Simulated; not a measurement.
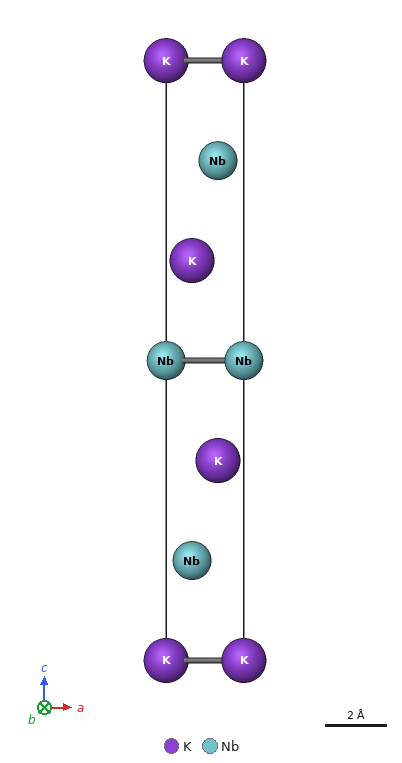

The figure gives a ball-and-stick picture of the atoms, viewed along the b axis. Lines trace the edges of the conventional unit cell.

Unit-cell dimensions: a = 2.983 Å, b = 2.983 Å, c = 19.941 Å, α = 90.00°, β = 90.00°, γ = 120.00°.

Treated as bonds: K–K up to 3.34 Å, Nb–Nb up to 3.34 Å (cut-off distances).

The composition is KNb.

Question: Which of the Bravais lattices applies?

Answer: Rhombohedral (trigonal R) lattice; the crystal system is trigonal.

Question: Is the bonded network molecular, chain-like, layered or three-dimensional?

Answer: The contacts within bonding distance build K and Nb layers parallel to (001).

It derives from a textbook structure type filled with these elements (whether it is the usual form wasn't checked). The picture shows the end point of a geometry optimisation with DFT PBE, scalar-relativistic, plane waves, PAW.

Time and hardware: the PBE cell relaxation behind this (2 atoms in its input) needed 1.7 min of wall time on one thread of Intel Xeon Platinum 8488C (Sapphire Rapids), with a peak memory of 1.2 GiB. The host was shared with other jobs. The program was a development build.
